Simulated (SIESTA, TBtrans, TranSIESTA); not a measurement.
# Au(111) with the stacking steps - + - + -: electron transport, part 4 of 4

Aim: how much does the transmission of Au(111) with the stacking steps - + - + - hang on the level of theory, and what does each level cost? The current runs along the third cell vector; the first and last atoms are layers of the leads.

SIESTA 5.4.2, TranSIESTA 5.4.2 and TBtrans 5.4.2; PBE, numerical atomic orbitals (DZP), PseudoDojo norm-conserving files converted to PSML; other levels are named step by step (the session's first sound run).

So far, transmission at the Fermi level: step 4 (transmission at zero bias, case PBE, DZP) 0.760; step 6 (transmission at zero bias, case basis TZP, energy shift 0.002 Ry) 0.760; step 8 (T(E) at 0 V, case basis SZP) 0.762; step 10 (T(E) at 0 V, case two zetas on s and p semicore shells) 0.760; step 12 (T(E) at 0 V, case energy shift 0.02 Ry) 0.762. Also open channels of the lead: 0.805 in steps 4, 8, 10 and 12.

### 15. Self-consistent junction, 0 V

This step: PBE, numerical atomic orbitals (DZ), PseudoDojo norm-conserving files converted to PSML; open system by non-equilibrium Green functions (TranSIESTA 5.4.2).

System of this step: Au(111) with the stacking steps - + - + -. The cell holds 18 atoms: 18 Au. Cell: a = 2.949 Å, b = 2.949 Å, c = 43.336 Å, α = 90.0°, β = 90.0°, γ = 60.0°. Regions: left electrode layer, 3 atoms (3 Au); scattering region, 12 atoms (12 Au); right electrode layer, 3 atoms (3 Au). The structure's axis is c.

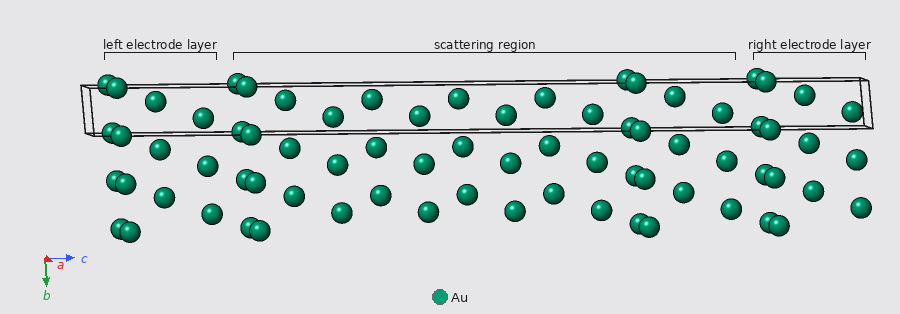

The cell of this step (gold teal). 1×3×1 cells are drawn. Some periodic images of atoms are drawn too.

Changed here: mesh cutoff 150 Ry, basis DZ. The real-space mesh must resolve the hardest pseudopotential. The electrode was run again at this level first.

File DEV.fdf:

```
SystemLabel DEV
NumberOfAtoms 18
NumberOfSpecies 1
%block ChemicalSpeciesLabel
  1 79 Au
%endblock ChemicalSpeciesLabel
LatticeConstant 1.0 Ang
%block LatticeVectors
  2.948635 0.000000 0.000000
  1.474318 2.553593 0.000000
  0.000000 0.000000 43.335911
%endblock LatticeVectors
AtomicCoordinatesFormat Ang
%block AtomicCoordinatesAndAtomicSpecies
  0.000000 0.000000 1.203775 1
  1.474318 0.851198 3.611326 1
  2.948635 1.702395 6.018877 1
  0.000000 0.000000 8.426427 1
  1.474318 0.851198 10.833978 1
  2.948635 1.702395 13.241528 1
  1.474318 0.851198 15.649079 1
  2.948635 1.702395 18.056630 1
  1.474318 0.851198 20.464180 1
  2.948635 1.702395 22.871731 1
  1.474318 0.851198 25.279282 1
  2.948635 1.702395 27.686832 1
  0.000000 0.000000 30.094383 1
  1.474318 0.851198 32.501933 1
  2.948635 1.702395 34.909484 1
  0.000000 0.000000 37.317035 1
  1.474318 0.851198 39.724585 1
  2.948635 1.702395 42.132136 1
%endblock AtomicCoordinatesAndAtomicSpecies
XC.Functional GGA
XC.Authors PBE
PAO.BasisSize DZ
PAO.EnergyShift 0.01 Ry
PAO.SplitNorm 0.15
Mesh.Cutoff 150 Ry
ElectronicTemperature 300 K
Spin non-polarized
MaxSCFIterations 200
SCF.MustConverge true
SCF.DM.Tolerance 0.002
SCF.H.Tolerance 0.03 eV
TS.SCF.DM.Tolerance 0.0001
TS.SCF.H.Tolerance 2.205e-04 Ry
SCF.Mixer.Method Pulay
SCF.Mixer.Weight 0.05
SCF.Mixer.History 10
WriteMullikenPop 1
%block kgrid.MonkhorstPack
  10 0 0 0.0
  0 10 0 0.0
  0 0 2 0.0
%endblock kgrid.MonkhorstPack
%block TS.Elecs
  Left
  Right
%endblock TS.Elecs
%block TS.Elec.Left
  HS ELEC.TSHS
  DM-init bulk
  chemical-potential Left
  semi-inf-direction -A3
  electrode-position 1
  bulk true
  Eta 0.0001 eV
  Out-of-core true
  tbt.Out-of-core false
%endblock TS.Elec.Left
%block TS.Elec.Right
  HS ELEC.TSHS
  DM-init bulk
  chemical-potential Right
  semi-inf-direction +A3
  electrode-position end -1
  bulk true
  Eta 0.0001 eV
  Out-of-core true
  tbt.Out-of-core false
%endblock TS.Elec.Right
%block TS.ChemPots
  Left
  Right
%endblock TS.ChemPots
%block TS.ChemPot.Left
  mu V/2
  contour.eq
    begin
      C-Left
      T-Left
    end
%endblock TS.ChemPot.Left
%block TS.Contour.C-Left
  part circle
  from -130.0 eV + V/2 to -10 kT + V/2
  points 40
  method g-legendre
%endblock TS.Contour.C-Left
%block TS.Contour.T-Left
  part tail
  from prev to inf
  points 10
  method g-fermi
%endblock TS.Contour.T-Left
%block TS.ChemPot.Right
  mu -V/2
  contour.eq
    begin
      C-Right
      T-Right
    end
%endblock TS.ChemPot.Right
%block TS.Contour.C-Right
  part circle
  from -130.0 eV - V/2 to -10 kT - V/2
  points 40
  method g-legendre
%endblock TS.Contour.C-Right
%block TS.Contour.T-Right
  part tail
  from prev to inf
  points 10
  method g-fermi
%endblock TS.Contour.T-Right
TS.Elecs.Neglect.Principal true
TS.Contours.Eq.Pole 2.5 eV
%block TS.Contours.nEq
  neq
%endblock TS.Contours.nEq
%block TS.Contour.nEq.neq
  part line
  from -|V|/2 - 5 kT to |V|/2 + 5 kT
  delta 0.02 eV
  method mid-rule
%endblock TS.Contour.nEq.neq
Diag.ParallelOverK true
SaveElectrostaticPotential true
DM.UseSaveDM true
SolutionMethod transiesta
TS.Voltage 0 eV
TS.SCF.dQ.Converge false
TS.Contours.nEq.Eta 0.005 eV
```

Launch:

```
$ OMP_NUM_THREADS=1 mpirun -n 4 siesta DEV.fdf > dzp.v0.scf0.out
```

Log:

```text
[set-up: chosen lines alone; mixer, timer, moment and ruler lines and repeats of a warning are left out throughout]
                           *  WELCOME TO SIESTA  *
reinit: Reading from file DEV.fdf
reinit: System Label: DEV
Semicore shell(s) with  8 electrons included in the valence for Au
# WARNING: This information might be incomplete!
siesta: System type = bulk
initatomlists: Number of atoms, orbitals, and projectors:     18   288   450
redata: Spin configuration                          = none
redata: Mesh Cutoff                                 =   150.0000 Ry
redata: Max. number of SCF Iter                     =      200
Total number of electrons:   342.000000
siesta: k-grid: Number of k-points = 116
Electrode: Left has very few k-points in the semi-infinite direction, at least 20 is recommended.
ts: Voltage                                         =    0.0000 Volts
ts: Electronic temperature                          =  300.000000 K
ts: Solution method                                 =    BTD
ts:           >> Electrodes <<
ts: >> Left
ts:   Semi-infinite direction for electrode         = negative wrt. E3
ts:   Chemical shift                                =    0.000000 eV
ts:   Electronic temperature                        =  300.000000 K
ts:   Bulk H, S in electrode region                 =    T
ts: >> Right
ts:   Semi-infinite direction for electrode         = positive wrt. E3
ts:   Chemical shift                                =    0.000000 eV
ts:   Electronic temperature                        =  300.000000 K
ts:   Bulk H, S in electrode region                 =    T
ts:            >> Residual contour <<
ts:    Number of poles                              =   16
ts:          >> Equilibrium contour <<
 Left principal cell is perfect!
 Right principal cell is perfect!
Attempting to read DM, EDM from TSDE file... Failed...
Attempting to read DM from file... Failed...
transiesta: Initialization run using siesta
InitMesh: MESH = 20 x 20 x 320 = 128000
InitMesh: Mesh cutoff (required, used) =   150.000   150.698 Ry
[...]
iscf     Eharris(eV)        E_KS(eV)     FreeEng(eV)     dDmax    Ef(eV) dHmax(eV)
   scf:    1   -72492.124522   -72513.722469   -72513.732622  4.610765  1.004584 10.183134
   scf:    2   -72501.536228   -72512.054464   -72512.063662  0.356857  0.949934 60.065335
   scf:    3   -72509.028713   -72510.575939   -72510.585230  0.019849  0.976531 65.327063
   scf:    4   -72548.121711   -72535.648586   -72535.655119  1.189346 -1.231241 17.865573
   scf:    5   -72538.452811   -72537.682824   -72537.690578  0.182983 -1.470919  8.820715
   scf:    6   -72538.563613   -72538.238309   -72538.245960  0.143939 -1.563368  5.001472
   scf:    7   -72538.293408   -72538.270128   -72538.277768  0.026533 -1.590585  4.202472
   scf:    8   -72538.365171   -72538.325673   -72538.333278  0.028335 -1.592742  2.287056
   scf:    9   -72538.328654   -72538.327171   -72538.334775  0.000831 -1.592638  2.240706
   scf:   10   -72538.356321   -72538.364133   -72538.371758  0.042996 -1.595935  0.255381
   scf:   11   -72538.346885   -72538.358090   -72538.365724  0.013420 -1.604653  1.183003
   scf:   12   -72538.326893   -72538.356182   -72538.363761  0.035716 -1.653576  0.870152
   scf:   13   -72538.369722   -72538.368476   -72538.376084  0.021902 -1.652571  0.055204
   scf:   14   -72538.367970   -72538.368247   -72538.375861  0.004326 -1.643785  0.048399
   scf:   15   -72538.368720   -72538.368575   -72538.376176  0.008148 -1.656479  0.013355
   scf:   16   -72538.368574   -72538.368576   -72538.376177  0.000498 -1.656261  0.018626
SCF Convergence by DM+H criterion
max |DM_out - DM_in|         :     0.0004983069
max |H_out - H_in|      (eV) :     0.0186259980
SCF cycle converged after 16 iterations
[...]
*  WELCOME TO TRANSIESTA  *
[...]
transiesta: Initializing bulk DM in electrodes.
[...]
transiesta: Charge distribution, target =    342.00000
Total charge                  [Q]  :    341.99548
Device                        [D]  :    228.10362
Left                          [E1] :    57.09925
Left                 / device [C1] :    -0.10466
Right                         [E2] :    57.09925
Right                / device [C2] :    -0.10273
Other                         [O]  :     -0.09925
Excess charge                [dQ]  : -4.52276E-03
ts-q:         D        E1        C1        E2        C2         dQ
ts-q:   228.129    57.099    -0.110    57.099    -0.107  0.111E-01
[...]
iscf     Eharris(eV)        E_KS(eV)     FreeEng(eV)     dDmax    Ef(eV) dHmax(eV)
ts-scf:    1   -79953.955242   -79954.064245   -79954.064245  0.010782 -1.656261  2.119044
ts-q:   227.923    57.099    -0.111    57.099    -0.107 -0.195E+00
ts-scf:    2   -79951.411521   -79953.616712   -79953.616712  0.101049 -1.656261 11.268176
ts-q:   228.102    57.099    -0.108    57.099    -0.106 -0.128E-01
ts-scf:    3   -79954.490404   -79954.086314   -79954.086314  0.083129 -1.656261  0.453835
ts-q:   228.103    57.099    -0.107    57.099    -0.106 -0.104E-01
ts-scf:    4   -79954.102418   -79954.093682   -79954.093682  0.004493 -1.656261  0.282758
ts-q:   228.105    57.099    -0.107    57.099    -0.105 -0.824E-02
ts-scf:    5   -79954.108891   -79954.100450   -79954.100450  0.002692 -1.656261  0.096301
ts-q:   228.106    57.099    -0.106    57.099    -0.104 -0.515E-02
ts-scf:    6   -79954.138916   -79954.118168   -79954.118168  0.001966 -1.656261  0.041597
ts-q:   228.106    57.099    -0.105    57.099    -0.103 -0.292E-02
ts-scf:    7   -79954.153186   -79954.134620   -79954.134620  0.001828 -1.656261  0.038446
ts-q:   228.105    57.099    -0.105    57.099    -0.103 -0.334E-02
ts-scf:    8   -79954.140514   -79954.137776   -79954.137776  0.000610 -1.656261  0.009550
ts-q:   228.105    57.099    -0.104    57.099    -0.103 -0.331E-02
ts-scf:    9   -79954.148302   -79954.143026   -79954.143026  0.001067 -1.656261  0.021587
ts-q:   228.106    57.099    -0.104    57.099    -0.103 -0.216E-02
ts-scf:   10   -79954.147108   -79954.144528   -79954.144528  0.000817 -1.656261  0.062545
ts-q:   228.101    57.099    -0.104    57.099    -0.103 -0.709E-02
ts-scf:   11   -79954.131946   -79954.141138   -79954.141138  0.002835 -1.656261  0.294102
ts-q:   228.105    57.099    -0.104    57.099    -0.103 -0.307E-02
ts-scf:   12   -79954.151094   -79954.144248   -79954.144248  0.002287 -1.656261  0.004078
ts-q:   228.105    57.099    -0.104    57.099    -0.103 -0.301E-02
ts-scf:   13   -79954.144469   -79954.144331   -79954.144331  0.000041 -1.656261  0.001012
SCF Convergence by DM+H criterion
max |DM_out - DM_in|         :     0.0000410235
max |H_out - H_in|      (eV) :     0.0010119510
     Q(TS) - Q(dev)          :    -0.0030135529
SCF cycle converged after 13 iterations
[...]
siesta: E_KS(eV) =           -72538.2829
[...]
Max    0.034480    constrained
[...]
Max    0.034480    constrained
[...]
transiesta: Charge distribution, target =    342.00000
Total charge                  [Q]  :    341.99699
Device                        [D]  :    228.10481
Left                          [E1] :    57.09925
Left                 / device [C1] :    -0.10414
Right                         [E2] :    57.09925
Right                / device [C2] :    -0.10293
Other                         [O]  :     -0.09925
Excess charge                [dQ]  : -3.01355E-03
[...]
siesta: Final energy (eV):
siesta:  Band Struct. =  -11318.708387
siesta:       Kinetic =   21037.098230
siesta:       Hartree =   13247.583558
siesta:         Edftu =       0.000000
siesta:       Eso     =       0.000000
siesta:    Ext. field =       0.000000
siesta:         Exch. =  -12050.493065
siesta:         Corr. =    -741.873844
siesta:     Bulk bias =       0.000000
siesta:   Exch.-corr. =  -12792.366910
siesta:  Ion-electron =  -49651.570295
siesta:       Ion-ion =  -44379.027457
siesta:       Ekinion =       0.000000
siesta: D3 dispersion =       0.000000
siesta:         Total =  -72538.282873
ts:         E-dN  =       0.000000
ts:     Band Stru =   -7539.872713
ts:       Kinetic =   14024.999391
ts:      Ion-elec =  -50055.332913
ts:         Total =  -79954.144331
siesta:         Fermi =      -1.656261
[...]
WARNING: BASIS_ENTHALPY and BASIS_HARRIS_ENTHALPY files are deprecated. They will be removed in future releases.
[...]
Mulliken Atomic Populations:
Atom #   charge [q] valence [e]  Species
     1    -0.000057   19.000057  Au
     2     0.000010   18.999990  Au
     3     0.002492   18.997508  Au
     4    -0.002757   19.002757  Au
     5     0.000191   18.999809  Au
     6     0.000052   18.999948  Au
     7     0.001560   18.998440  Au
     8    -0.000170   19.000170  Au
     9    -0.000122   19.000122  Au
    10     0.001569   18.998431  Au
    11    -0.000073   19.000073  Au
    12     0.000090   18.999910  Au
    13    -0.000537   19.000537  Au
    14     0.000264   18.999736  Au
    15    -0.001342   19.001342  Au
    16     0.001799   18.998201  Au
    17     0.000014   18.999986  Au
    18     0.000028   18.999972  Au
--------------------
 Total     0.003014
[...]
Job completed
Job completed
```

It took 91 s on 4 MPI ranks of Arm Neoverse V1, shared host; peak memory 0.68 GiB.

The run finished with changed settings (mesh = 150 and basis = "DZ"); it serves as a test.

Side by side:

```
                            quantity  this run  sound run  difference
                            orbitals       288        342         -54
excess charge of the open region (e)  -0.00301    0.00234    -0.00535
```

### 16. T(E) at 0 V

This step: PBE, numerical atomic orbitals (DZ), PseudoDojo norm-conserving files converted to PSML; open system by non-equilibrium Green functions (TBtrans 5.4.2).

File TBT.fdf:

```
TS.Voltage 0 eV
%block TBT.k
  18 0 0 0.0
  0 18 0 0.0
  0 0 1 0.0
%endblock TBT.k
%block TBT.Contour.line
  from -1.02 eV to 1.02 eV
  delta 0.04 eV
  method mid-rule
%endblock TBT.Contour.line
TBT.T.Bulk true
TBT.DOS.Gf true
TBT.T.Eig 0
TBT.Elecs.Eta 0.0001 eV
%include DEV.fdf
```

Launch:

```
$ OMP_NUM_THREADS=1 mpirun -n 4 tbtrans TBT.fdf > dzp.v0.tbt0.out
```

Log:

```text
[set-up: chosen lines alone; mixer, timer, moment and ruler lines and repeats of a warning are left out throughout]
                           *  WELCOME TO TBtrans  *
reinit: Reading from file TBT.fdf
reinit: System Label: DEV
tbt: Number of transport k-points = 164
tbt: Electronic temperature (reference)             =  300.0000 K
tbt: No applied bias
tbt:           >> Electrodes <<
tbt: >> Left
tbt:   Chemical shift                               =    0.000000 eV
tbt:   Electronic temperature                       =  300.000000 K
tbt:   Electrode self-energy imaginary Eta          =  0.1000E-03 eV
tbt: >> Right
tbt:   Chemical shift                               =    0.000000 eV
tbt:   Electronic temperature                       =  300.000000 K
tbt:   Electrode self-energy imaginary Eta          =  0.1000E-03 eV
ts:              >> TBtrans contour <<
 Left principal cell is perfect!
 Right principal cell is perfect!
Region (12): [A]-device
  [ 4 -- 15 ]
  [ 1 -- 3 ]
  [ 4 -- 5 ]
  [ 16 -- 18 ]
  [ 14 -- 15 ]
Region (7): [TRI] device region
tbt: [memory] sum of electrode and sparse: 2.574 MB
tbt: Estimated file size of DEV.TBT.nc: 9.293 MB
[...]
Currents (ensure entire Fermi function window):
Left -> Right, V [V] / I [A]:  0.00000     V /  0.00000     A
Left -> Right, V [V] / P [W]:  0.00000     V /  0.00000     W
```

It took 35 s on 4 MPI ranks; peak memory 0.21 GiB.

The run finished with changed settings (mesh = 150 and basis = "DZ"); it serves as a test.

Side by side:

```
                       quantity  this run  sound run  difference
transmission at the Fermi level   0.78060    0.75974      0.0209
      open channels of the lead   0.78066    0.80530     -0.0246
               conductance (G₀)   0.78059    0.76099      0.0196
    conductance per area (S/m²)  8.032e14   7.831e14      2.0e13
```

### 17. What came out

```
conductance, PBE, DZP                             : 0.761 G₀
conductance, basis TZP, energy shift 0.002 Ry     : 0.762 G₀
conductance, basis SZP                            : 0.764 G₀
conductance, two zetas on s and p semicore shells : 0.761 G₀
conductance, energy shift 0.02 Ry                 : 0.764 G₀
```

**Reading.** The conductance is 0.761 G0 by PBE, DZP and spans 0.761 (PBE, DZP) to 0.764 G0 (energy shift 0.02 Ry) over the 5 levels of the ladder counted here; side tests aren't counted. So the choice moves it by 0.44 %; the share of each level's own lead channels that is reflected runs from 5.1 to 5.5 %. In the case PBE, DZP the junction passes 94 % of what the lead's channels allow, close to ballistic. Among rungs that give a conductance the cost spans 7.5 to 46 core-minutes on shared hosts, where costs within about 30 % count as alike and the number of cycles enters too; among the ladder's rungs the cheapest within 10 % of the conductance by PBE, DZP is basis SZP, a match at the Fermi level that need not hold over the whole curve. The geometry stands as built, unrelaxed. The transverse mesh and the energy step were not refined, so the conductance is not shown to be converged. TranSIESTA warns that the electrodes have fewer than the 20 k-points along the current that it recommends. Spin-orbit coupling is left out. Of the session's 19 records, 4 are not shown: repeated electrode runs and relaxations, cycles of the same form as earlier ones, some side tests of settings, or summaries that rest on unsound runs.

[Logs are printed without paths, hosts, clocks, repeated set-up lines and the standing remarks that a program may print on its own settings, such as how far it seeks lower states.]

[Hosts, paths, dates, database ids (printed as entryN), source tags and the programs' standing remarks are cut or masked in the printed files.]

[The hand estimate by Mott's formula is printed only where it lies within 25 % of the full integral.]
